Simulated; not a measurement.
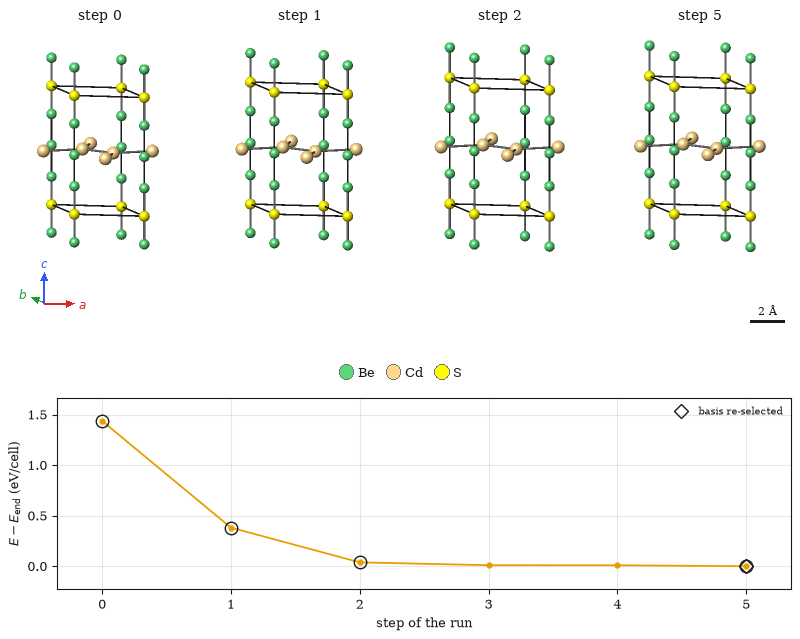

Frames of a relaxation of crystalline Be3Cd2S (a generated structure, set up in P6/mmm) (coarse preliminary run), marked on the history of the run. The picture is a ball-and-stick view of the cell of the calculation, seen slightly off an axis.

The calculation used an electronic-structure code, DFT PBE, scalar-relativistic, plane waves, PAW. (plane-wave cutoff 420 eV; k-point mesh 6 × 6 × 4; occupations gaussian; smearing width 0.1 eV; no spin polarisation; cell and atoms relaxed; force threshold 0.04 eV/Å; at most 70 steps)

Question: Describe the path.

Answer: After 4 accepted moves (5 points after the start) the energy has fallen by 1.437 eV per cell of the calculation. Largest force component: 2.9 eV/Å at the start, 0.00059 eV/Å at the end. The pressure goes from 17.58 to 0.11 GPa. The SCF was repeated once at an unchanged geometry on a basis and grid sized afresh for the cell, which shifted the energy by 9.4 meV per cell of the calculation at most. The largest moves relative to the cell, 0.031 Å, are those of Be atoms. S and Cd stay in place. Cell: a = b 4.286 → 4.666 Å (+8.9 %), c 7.210 → 7.743 Å (+7.4 %). Volume +27.2 %. Among the contacts that change: Cd–Cd 2.475 → 2.694 Å, Be–S 1.703 → 1.860 Å, Be–Be 1.902 → 2.012 Å. The space group stays P6/mmm (No. 191). Energy changes below include the shifts from bases selected anew. From step 0 to 1: volume +13.0 %, energy −1.055 eV per cell of the calculation. From step 1 to 2: volume +8.7 %, energy −0.344 eV per cell of the calculation. From step 2 to 5: volume +3.7 %, energy −38.3 meV per cell of the calculation.

| step | E − E(0), meV/atom | largest force component, eV/Å | pressure, GPa | volume, Å³/atom | note |
| --- | --- | --- | --- | --- | --- |
| 0 | 0.00 | 2.9383 | 17.58 | 19.120 |  |
| 1 | -175.88 | 1.6320 | 7.17 | 21.598 |  |
| 2 | -233.16 | 0.3939 | 1.76 | 23.471 |  |
| 3 | -237.85 | 0.0545 | 0.29 | 24.178 |  |
| 4 | -237.97 | 0.0004 | 0.02 | 24.330 |  |
| 5 | -239.54 | 0.0006 | 0.11 | 24.330 | same geometry, new basis |

Limits of the set-up: without a dispersion correction the spacing of layers or molecules that only dispersion holds together is unreliable.

The PBE cell relaxation behind this (6 atoms in its input) took 29 s (wall time) on one thread of Arm Neoverse V2, with a peak memory of 0.42 GiB. The command was `dft run input.yaml --threads 1 --pin off --max-ram 2560MiB --backend cpu --events-out ev --progress --plain --runs-dir out`. The host was shared, and the program was a development build.
